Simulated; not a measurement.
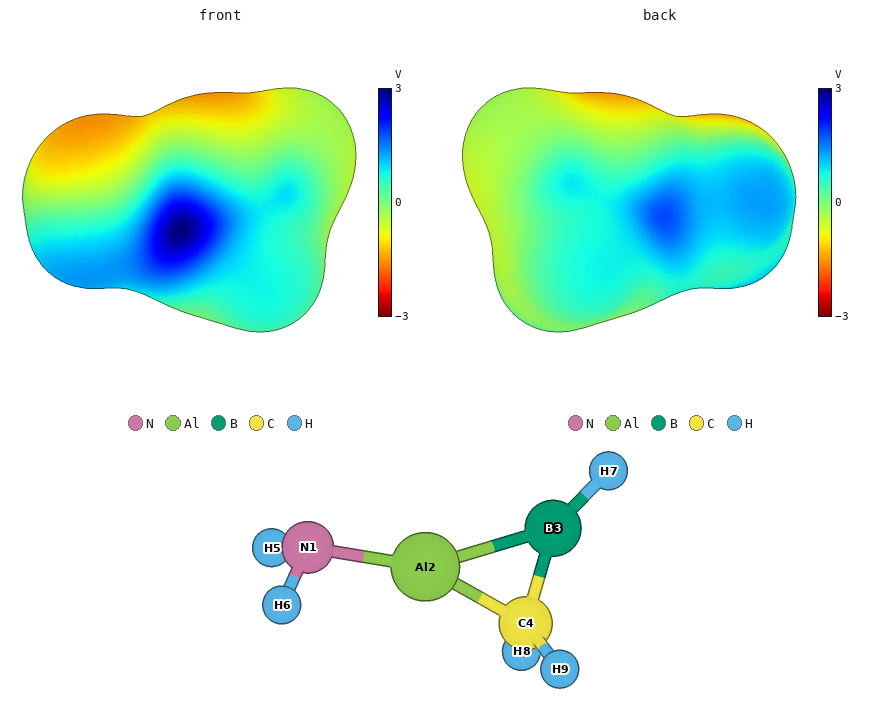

Figure 1: CH5AlBN (SMILES [NH2][Al]1[BH][CH2]1). The molecular electrostatic potential painted on the density surface at 0.001 e/bohr³, seen from the front and from behind; the colour scale runs from red (negative) to blue (positive). The bare structure is drawn below in the same view.

The calculation used SCF PBE0, Gaussian basis.

```yaml
atoms:
  - { symbol: N, position_ang: [-0.4413, 1.9438, -1.1887] }
  - { symbol: Al, position_ang: [0.0490, 0.4873, -0.1478] }
  - { symbol: B, position_ang: [1.3452, -1.0727, 0.4572] }
  - { symbol: C, position_ang: [-0.1141, -1.0565, 0.8569] }
  - { symbol: H, position_ang: [-0.8643, 1.5980, -2.1136] }
  - { symbol: H, position_ang: [-1.2924, 2.4481, -0.7018] }
  - { symbol: H, position_ang: [2.4605, -1.6012, 0.4682] }
  - { symbol: H, position_ang: [-0.7066, -1.8726, 0.3601] }
  - { symbol: H, position_ang: [-0.3475, -0.9205, 1.9922] }
```

> Where is the surface potential most negative and most positive?

The most negative region (about −1.5 V) lies over N1, the most positive (about +2.8 V) over Al2. N1 is a likely acceptor of a hydrogen bond.

Timing: the run behind this (9 atoms in its input) took 3.7 s (wall time) on one thread of Arm Neoverse V2. The host was shared, and the program was a development build.
